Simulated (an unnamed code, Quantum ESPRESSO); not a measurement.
## SrCl2 (Fm-3m): Raman and infrared activity

Aim: Raman and infrared lines of SrCl2 (Fm-3m).

Program: Quantum ESPRESSO 8.0 development, patched. Level of theory: DFT LDA, scalar-relativistic, plane waves, PseudoDojo norm-conserving pseudopotentials. Results are calculated unless marked as measured.

## Step 1: Starting point

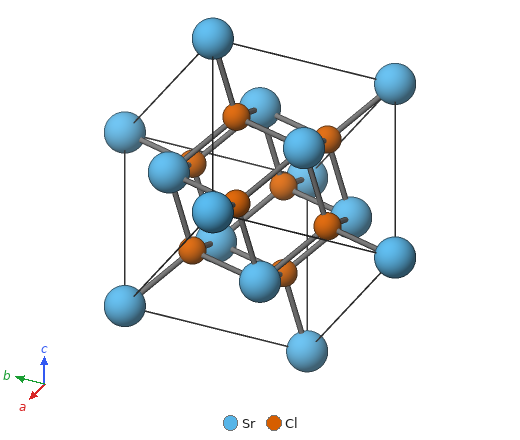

Start, viewed from a free direction; strontium blue, chlorine orange. This picture shows the conventional cell, with its axes. Some periodic images of atoms are drawn too.

Coordinates:

```
Sr Cl
1.0
    -3.48835    0.00000    3.48835
     0.00000    3.48835    3.48835
    -3.48835    3.48835    0.00000
Sr Cl
1 2
Direct
  0.00000 0.00000 0.00000
  0.75000 0.75000 0.75000
  0.25000 0.25000 0.25000
```

## Step 2: A probe with smearing

Before anything dear is run, a loose run with smearing shows whether this is a metal and how far the cell is from rest.

probe.in

```
&control
   calculation = 'scf'
   prefix = 'x'
   outdir = './tmp'
   pseudo_dir = './pseudo'
   tprnfor = .true.
   tstress = .true.
   verbosity = 'high'
/
&system
   ibrav = 2
   celldm(1) = 13.18405225
   nat = 3
   ntyp = 2
   ecutwfc = 56.0
   occupations = 'smearing'
   smearing = 'gaussian'
   degauss = 0.01
/
&electrons
   conv_thr = 1.0d-07
   mixing_beta = 0.7
   electron_maxstep = 100
/
ATOMIC_SPECIES
 Sr     87.6200  Sr.upf
 Cl     35.4500  Cl.upf
ATOMIC_POSITIONS crystal
 Sr     0.000000000   0.000000000   0.000000000
 Cl     0.750000000   0.750000000   0.750000000
 Cl     0.250000000   0.250000000   0.250000000
K_POINTS automatic
 4 4 4 0 0 0
```

Launch:

```console
$ OMP_NUM_THREADS=1 mpirun -n 4 pw.x -nk 4 -in probe.in > probe.out
```

Output:

```text
[banners, grids, parts of the stress and lines that vanish by symmetry left out]
Program PWSCF v.8.0dev
     bravais-lattice index     =            2
     lattice parameter (alat)  =      13.1841  a.u.
[...]
kinetic-energy cutoff     =      56.0000  Ry
     charge density cutoff     =     224.0000  Ry
     scf convergence threshold =      1.0E-07
[...]
Exchange-correlation= SLA-PW-NOGX-NOGC
                           (   1   4   0   0   0   0   0)
[...]
48 Sym. Ops., with inversion, found
[...]
(     0          1          0      )
                  (     0          0          1      )
[...]
(  0.0000000  1.0000000  0.0000000 )
                  (  0.0000000  0.0000000  1.0000000 )
[...]
(     1          0         -1      )
                  (     0          0         -1      )
[...]
(     0          1         -1      )
                  (     0          1          0      )
[...]
( -1.0000000  0.0000000  0.0000000 )
                  (  0.0000000  1.0000000  0.0000000 )
[...]
number of k points=     8  Gaussian smearing, width (Ry)=  0.0100
[...]
End of self-consistent calculation
[...]
the Fermi energy is     4.6287 ev
!    total energy              =    -134.69712333 Ry
[...]
convergence has been achieved in   7 iterations
[...]
atom    1 type  1   force =     0.00000000    0.00000000   -0.00000000
     atom    2 type  2   force =     0.00000000    0.00000000    0.00000000
     atom    3 type  2   force =     0.00000000    0.00000000    0.00000000
[...]
Total force =     0.000000     Total SCF correction =     0.000000
[...]
total   stress  (Ry/bohr**3)                   (kbar)     P=      -30.93
[...]
XML data file, charge density, pseudopotentials, collected wavefunctions

   JOB DONE.
```

Run time: 2.8 s. Hardware: 4 MPI ranks of Arm Neoverse V2, shared host; 11 s of CPU time.

Numbers from this step:

| Quantity | Value |
| --- | --- |
| volume per atom | 28.30 Å³ |
| pressure | -3.093 GPa |
| gap on the k-mesh | 4.881 eV |

A gap of 4.9 eV opens on this mesh, so the crystal is taken as an insulator; the start stands at -3.1 GPa.

## Step 3: Relaxation

The harmonic expansion starts where the forces on the atoms vanish, and stress shifts the frequencies, so cell and atoms are relaxed with tight thresholds.

relax.in

```
&control
   calculation = 'vc-relax'
   prefix = 'x'
   outdir = './tmp'
   pseudo_dir = './pseudo'
   tprnfor = .true.
   tstress = .true.
   forc_conv_thr = 2.0d-05
   etot_conv_thr = 1.0d-07
   nstep = 40
/
&system
   ibrav = 2
   celldm(1) = 13.18405225
   nat = 3
   ntyp = 2
   ecutwfc = 56.0
   occupations = 'fixed'
   nbnd = 14
/
&electrons
   conv_thr = 1.0d-11
   mixing_beta = 0.7
   electron_maxstep = 100
/
&ions
/
&cell
   press_conv_thr = 0.2
/
ATOMIC_SPECIES
 Sr     87.6200  Sr.upf
 Cl     35.4500  Cl.upf
ATOMIC_POSITIONS crystal
 Sr     0.000000000   0.000000000   0.000000000
 Cl     0.750000000   0.750000000   0.750000000
 Cl     0.250000000   0.250000000   0.250000000
K_POINTS automatic
 6 6 6 0 0 0
```

Launch:

```console
$ OMP_NUM_THREADS=1 mpirun -n 4 pw.x -nk 4 -in relax.in > relax.out
```

Output:

```text
[banners, grids, parts of the stress and lines that vanish by symmetry left out]
[banner, memory and clock lines left out]
Program PWSCF v.8.0dev

[...]
kinetic-energy cutoff     =      56.0000  Ry
     charge density cutoff     =     224.0000  Ry
     scf convergence threshold =      1.0E-11
[...]
energy convergence thresh.=      1.0E-07
     force convergence thresh. =      2.0E-05
     press convergence thresh. =      2.0E-01
     Exchange-correlation= SLA-PW-NOGX-NOGC
                           (   1   4   0   0   0   0   0)
[...]
48 Sym. Ops., with inversion, found
[...]
number of k points=    16
[...]
c_bands: 1 eigenvalues not converged on the other pools
[...]
End of self-consistent calculation
[...]
highest occupied, lowest unoccupied level (ev):     2.9007    7.7817
!    total energy              =    -134.69712965 Ry
[...]
convergence has been achieved in  11 iterations
[...]
atom    1 type  1   force =     0.00000000    0.00000000    0.00000000
     atom    2 type  2   force =     0.00000000    0.00000000   -0.00000000
     atom    3 type  2   force =     0.00000000   -0.00000000   -0.00000000
     Total force =     0.000000     Total SCF correction =     0.000000
[...]
total   stress  (Ry/bohr**3)                   (kbar)     P=      -30.88
[...]
number of bfgs steps    =   0
[...]
CELL_PARAMETERS (alat= 13.18405225)
[...]
ATOMIC_POSITIONS (crystal)
Sr               0.0000000000        0.0000000000        0.0000000000
Cl               0.7500000000        0.7500000000        0.7500000000
Cl               0.2500000000        0.2500000000        0.2500000000
[...]
New effective cutoffs (rho, wfc):  225.85   56.59
[...]
End of self-consistent calculation
[...]
highest occupied, lowest unoccupied level (ev):     3.0534    7.9939
!    total energy              =    -134.69885573 Ry
[...]
convergence has been achieved in   7 iterations
[...]
atom    1 type  1   force =    -0.00000000   -0.00000000    0.00000000
     atom    2 type  2   force =     0.00000000    0.00000000    0.00000000
     atom    3 type  2   force =     0.00000000    0.00000000   -0.00000000
     Total force =     0.000000     Total SCF correction =     0.000000
[...]
total   stress  (Ry/bohr**3)                   (kbar)     P=      -25.63
[...]
number of bfgs steps    =   1
[...]
WARNING: bfgs curvature condition failed, Theta= 0.974
[...]
CELL_PARAMETERS (alat= 13.18405225)
[...]
ATOMIC_POSITIONS (crystal)
Sr               0.0000000000       -0.0000000000        0.0000000000
[...]
New effective cutoffs (rho, wfc):  229.47   57.50
[...]
End of self-consistent calculation
[...]
highest occupied, lowest unoccupied level (ev):     3.2894    8.3206
!    total energy              =    -134.70078724 Ry
[...]
convergence has been achieved in   8 iterations
[...]
atom    1 type  1   force =     0.00000000    0.00000000    0.00000000
     atom    2 type  2   force =     0.00000000    0.00000000    0.00000000
     atom    3 type  2   force =     0.00000000    0.00000000    0.00000000
     Total force =     0.000000     Total SCF correction =     0.000000
[...]
total   stress  (Ry/bohr**3)                   (kbar)     P=      -16.96
[...]
number of bfgs steps    =   2
[...]
CELL_PARAMETERS (alat= 13.18405225)
[...]
ATOMIC_POSITIONS (crystal)
[...]
New effective cutoffs (rho, wfc):  235.06   58.90
[...]
End of self-consistent calculation
[...]
highest occupied, lowest unoccupied level (ev):     3.6599    8.7646
!    total energy              =    -134.70207507 Ry
[...]
convergence has been achieved in   8 iterations
[...]
atom    1 type  1   force =     0.00000000    0.00000000   -0.00000000
     atom    2 type  2   force =     0.00000000    0.00000000   -0.00000000
     atom    3 type  2   force =     0.00000000   -0.00000000    0.00000000
     Total force =     0.000000     Total SCF correction =     0.000000
[...]
total   stress  (Ry/bohr**3)                   (kbar)     P=       -1.96
[...]
number of bfgs steps    =   3
[...]
CELL_PARAMETERS (alat= 13.18405225)
[...]
ATOMIC_POSITIONS (crystal)
[...]
New effective cutoffs (rho, wfc):  235.79   59.08
[...]
End of self-consistent calculation
[...]
highest occupied, lowest unoccupied level (ev):     3.7083    8.8089
!    total energy              =    -134.70209027 Ry
[...]
convergence has been achieved in   7 iterations
[...]
atom    1 type  1   force =     0.00000000    0.00000000    0.00000000
     atom    2 type  2   force =     0.00000000   -0.00000000    0.00000000
     atom    3 type  2   force =     0.00000000    0.00000000   -0.00000000
     Total force =     0.000000     Total SCF correction =     0.000000
[...]
total   stress  (Ry/bohr**3)                   (kbar)     P=        0.13
[...]
number of bfgs steps    =   4
[...]
CELL_PARAMETERS (alat= 13.18405225)
[...]
ATOMIC_POSITIONS (crystal)
[...]
New effective cutoffs (rho, wfc):  235.74   59.07
[...]
End of self-consistent calculation
[...]
highest occupied, lowest unoccupied level (ev):     3.7052    8.8060
!    total energy              =    -134.70209034 Ry
[...]
convergence has been achieved in   5 iterations
[...]
atom    1 type  1   force =    -0.00000000   -0.00000000    0.00000000
     atom    2 type  2   force =    -0.00000000   -0.00000000    0.00000000
     atom    3 type  2   force =     0.00000000    0.00000000   -0.00000000
     Total force =     0.000000     Total SCF correction =     0.000000
[...]
total   stress  (Ry/bohr**3)                   (kbar)     P=       -0.00
[...]
bfgs converged in   6 scf cycles and   5 bfgs steps
[...]
End of BFGS Geometry Optimization
     Final enthalpy           =    -134.7020903418 Ry
     File ./tmp/x.bfgs deleted, as requested
[...]
CELL_PARAMETERS (alat= 13.18405225)
[...]
ATOMIC_POSITIONS (crystal)
[...]
Cl               0.7500000000        0.7500000000        0.7500000000
Cl               0.2500000000        0.2500000000        0.2500000000
[...]
Final scf calculation at the relaxed structure.
[...]
kinetic-energy cutoff     =      56.0000  Ry
     charge density cutoff     =     224.0000  Ry
     scf convergence threshold =      1.0E-13
[...]
press convergence thresh. =      2.0E-01
     Exchange-correlation= SLA-PW-NOGX-NOGC
                           (   1   4   0   0   0   0   0)
[...]
48 Sym. Ops., with inversion, found
[...]
number of k points=    16
[...]
c_bands:  1 eigenvalues not converged
     c_bands: 2 eigenvalues not converged on the other pools
[...]
End of self-consistent calculation
[...]
highest occupied, lowest unoccupied level (ev):     3.7053    8.8061
!    total energy              =    -134.70157556 Ry
[...]
convergence has been achieved in  11 iterations
[...]
atom    1 type  1   force =    -0.00000000    0.00000000    0.00000000
     atom    2 type  2   force =     0.00000000   -0.00000000    0.00000000
     atom    3 type  2   force =    -0.00000000    0.00000000   -0.00000000
     Total force =     0.000000     Total SCF correction =     0.000000
[...]
total   stress  (Ry/bohr**3)                   (kbar)     P=       -1.26
[...]
XML data file, charge density, pseudopotentials, collected wavefunctions
```

Elapsed: 25 s, on 4 MPI ranks; 100 s of CPU time.

The steps of the relaxation:

```csv
step,energy less that of the first step (eV),largest force (eV/Å),pressure (GPa),volume (Å³)
1,0.0000,0.0000,-3.09,84.90
2,-0.0235,0.0000,-2.56,83.57
3,-0.0498,0.0000,-1.70,81.60
4,-0.0673,0.0000,-0.20,78.70
5,-0.0675,0.0000,0.01,78.34
6,-0.0675,0.0000,0.00,78.37
7,-0.0605,0.0000,-0.13,78.37
```

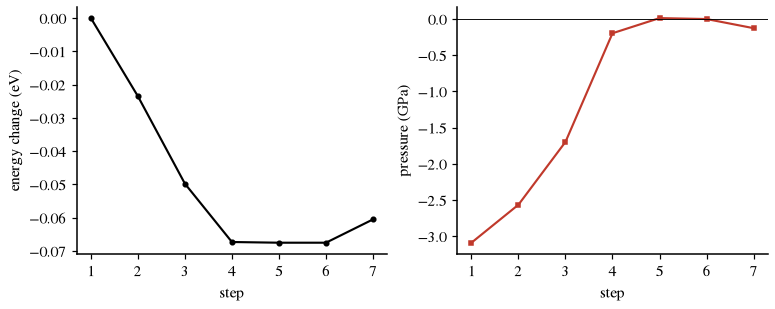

Energy and pressure along the relaxation.

```csv
"conventional cell, symmetrised",before,after,change
a (Å),6.977,6.793,-2.6 %
b (Å),6.977,6.793,-2.6 %
c (Å),6.977,6.793,-2.6 %
volume (Å³/atom),28.30,26.12,-7.7 %
```

Final coordinates:

```
CELL_PARAMETERS angstrom
-3.39649 0.00000 3.39649
0.00000 3.39649 3.39649
-3.39649 3.39649 0.00000
ATOMIC_POSITIONS crystal
Sr 0.00000 0.00000 0.00000
Cl 0.75000 0.75000 0.75000
Cl 0.25000 0.25000 0.25000
```

The last row of the table of steps is pw.x's closing run on a basis chosen anew for the final cell, so its energy can jump.

This step gave:

```
volume per atom   : 26.12 Å³
pressure          : -0.126 GPa
gap on the k-mesh : 5.101 eV
```

The volume changes by -7.7 % from the cell with which this run began.

## Step 4: Relaxing the cell and atoms

A variable-cell run keeps the plane waves of its start, so its end shows a stress on a fresh basis; a second run from that cell removes it.

relax.in, as its differences from that of step 3:

```diff
@@ -13,3 +13,3 @@
    ibrav = 2
-   celldm(1) = 13.18405225
+   celldm(1) = 12.8368829
    nat = 3
```

Output:

```text
[banners, grids, parts of the stress and lines that vanish by symmetry left out]
[banner, memory and clock lines left out]
Program PWSCF v.8.0dev

[...]
kinetic-energy cutoff     =      56.0000  Ry
     charge density cutoff     =     224.0000  Ry
     scf convergence threshold =      1.0E-11
[...]
energy convergence thresh.=      1.0E-07
     force convergence thresh. =      2.0E-05
     press convergence thresh. =      2.0E-01
     Exchange-correlation= SLA-PW-NOGX-NOGC
                           (   1   4   0   0   0   0   0)
[...]
48 Sym. Ops., with inversion, found
[...]
number of k points=    16
[...]
c_bands:  1 eigenvalues not converged
     c_bands: 1 eigenvalues not converged on the other pools
[...]
End of self-consistent calculation
[...]
highest occupied, lowest unoccupied level (ev):     3.7053    8.8061
!    total energy              =    -134.70157556 Ry
[...]
convergence has been achieved in  10 iterations
[...]
atom    1 type  1   force =     0.00000000    0.00000000    0.00000000
     atom    2 type  2   force =     0.00000000    0.00000000    0.00000000
     atom    3 type  2   force =     0.00000000    0.00000000    0.00000000
     Total force =     0.000000     Total SCF correction =     0.000000
[...]
total   stress  (Ry/bohr**3)                   (kbar)     P=       -1.26
[...]
number of bfgs steps    =   0
[...]
CELL_PARAMETERS (alat= 12.83688290)
[...]
ATOMIC_POSITIONS (crystal)
Sr               0.0000000000        0.0000000000        0.0000000000
Cl               0.7500000000        0.7500000000        0.7500000000
Cl               0.2500000000        0.2500000000        0.2500000000
[...]
New effective cutoffs (rho, wfc):  223.38   56.00
[...]
End of self-consistent calculation
[...]
highest occupied, lowest unoccupied level (ev):     3.7121    8.8123
!    total energy              =    -134.70157814 Ry
[...]
convergence has been achieved in   4 iterations
[...]
atom    1 type  1   force =     0.00000000    0.00000000    0.00000000
     atom    2 type  2   force =     0.00000000    0.00000000   -0.00000000
     atom    3 type  2   force =     0.00000000    0.00000000    0.00000000
     Total force =     0.000000     Total SCF correction =     0.000000
[...]
total   stress  (Ry/bohr**3)                   (kbar)     P=       -0.96
[...]
number of bfgs steps    =   1
[...]
CELL_PARAMETERS (alat= 12.83688290)
[...]
ATOMIC_POSITIONS (crystal)
Sr              -0.0000000000        0.0000000000       -0.0000000000
[...]
New effective cutoffs (rho, wfc):  223.52   56.03
[...]
End of self-consistent calculation
[...]
highest occupied, lowest unoccupied level (ev):     3.7223    8.8216
!    total energy              =    -134.70158070 Ry
[...]
convergence has been achieved in   6 iterations
[...]
atom    1 type  1   force =    -0.00000000   -0.00000000    0.00000000
     atom    2 type  2   force =    -0.00000000   -0.00000000    0.00000000
     atom    3 type  2   force =     0.00000000    0.00000000    0.00000000
     Total force =     0.000000     Total SCF correction =     0.000000
[...]
total   stress  (Ry/bohr**3)                   (kbar)     P=       -0.51
[...]
number of bfgs steps    =   2
[...]
CELL_PARAMETERS (alat= 12.83688290)
[...]
ATOMIC_POSITIONS (crystal)
[...]
New effective cutoffs (rho, wfc):  223.69   56.08
[...]
End of self-consistent calculation
[...]
highest occupied, lowest unoccupied level (ev):     3.7339    8.8322
!    total energy              =    -134.70158171 Ry
[...]
convergence has been achieved in   6 iterations
[...]
atom    1 type  1   force =     0.00000000    0.00000000    0.00000000
     atom    2 type  2   force =    -0.00000000   -0.00000000    0.00000000
     atom    3 type  2   force =     0.00000000    0.00000000   -0.00000000
     Total force =     0.000000     Total SCF correction =     0.000000
[...]
total   stress  (Ry/bohr**3)                   (kbar)     P=        0.00
[...]
number of bfgs steps    =   3
[...]
small trust_radius: resetting bfgs history
[...]
CELL_PARAMETERS (alat= 12.83688290)
[...]
ATOMIC_POSITIONS (crystal)
[...]
New effective cutoffs (rho, wfc):  223.69   56.08
[...]
End of self-consistent calculation
[...]
highest occupied, lowest unoccupied level (ev):     3.7339    8.8322
!    total energy              =    -134.70158171 Ry
[...]
convergence has been achieved in   1 iterations
[...]
atom    1 type  1   force =     0.00000000    0.00000000    0.00000000
     atom    2 type  2   force =     0.00000000    0.00000000   -0.00000000
     atom    3 type  2   force =     0.00000000    0.00000000    0.00000000
     Total force =     0.000000     Total SCF correction =     0.000000
[...]
total   stress  (Ry/bohr**3)                   (kbar)     P=        0.00
[...]
bfgs converged in   5 scf cycles and   4 bfgs steps
[...]
End of BFGS Geometry Optimization
     Final enthalpy           =    -134.7015817081 Ry
     File ./tmp/x.bfgs deleted, as requested
[...]
CELL_PARAMETERS (alat= 12.83688290)
[...]
ATOMIC_POSITIONS (crystal)
[...]
Cl               0.7500000000        0.7500000000        0.7500000000
Cl               0.2500000000        0.2500000000        0.2500000000
[...]
Final scf calculation at the relaxed structure.
[...]
kinetic-energy cutoff     =      56.0000  Ry
     charge density cutoff     =     224.0000  Ry
     scf convergence threshold =      1.0E-13
[...]
press convergence thresh. =      2.0E-01
     Exchange-correlation= SLA-PW-NOGX-NOGC
                           (   1   4   0   0   0   0   0)
[...]
48 Sym. Ops., with inversion, found
[...]
number of k points=    16
[...]
c_bands: 2 eigenvalues not converged on the other pools
[...]
End of self-consistent calculation
[...]
highest occupied, lowest unoccupied level (ev):     3.7339    8.8322
!    total energy              =    -134.70155803 Ry
[...]
convergence has been achieved in  11 iterations
[...]
atom    1 type  1   force =     0.00000000    0.00000000    0.00000000
     atom    2 type  2   force =     0.00000000    0.00000000   -0.00000000
     atom    3 type  2   force =    -0.00000000   -0.00000000    0.00000000
     Total force =     0.000000     Total SCF correction =     0.000000
[...]
total   stress  (Ry/bohr**3)                   (kbar)     P=       -0.05
[...]
XML data file, charge density, pseudopotentials, collected wavefunctions
```

It took 18 s on 4 MPI ranks.

Little changed from the start: no atom moved by 0.005 Å and no cell edge by 0.1 %.

The last row of the table of steps is pw.x's closing run on a basis chosen anew for the final cell, so its energy can jump.

Read from the output:

```
volume per atom   : 26.05 Å³
pressure          : -0.005 GPa
gap on the k-mesh : 5.098 eV
```

The volume changes by -0.3 % from the cell with which this run began.

[end of part 1 of 3]

[Host names and launcher messages were left out of these logs when they were recorded.]

[Logs are printed without paths, hosts, clocks, repeated set-up lines and the standing remarks that a program may print on its own settings, such as how far it seeks lower states.]

[Hosts, paths, dates, database ids (printed as entryN), source tags and the programs' standing remarks are cut or masked in the printed files.]
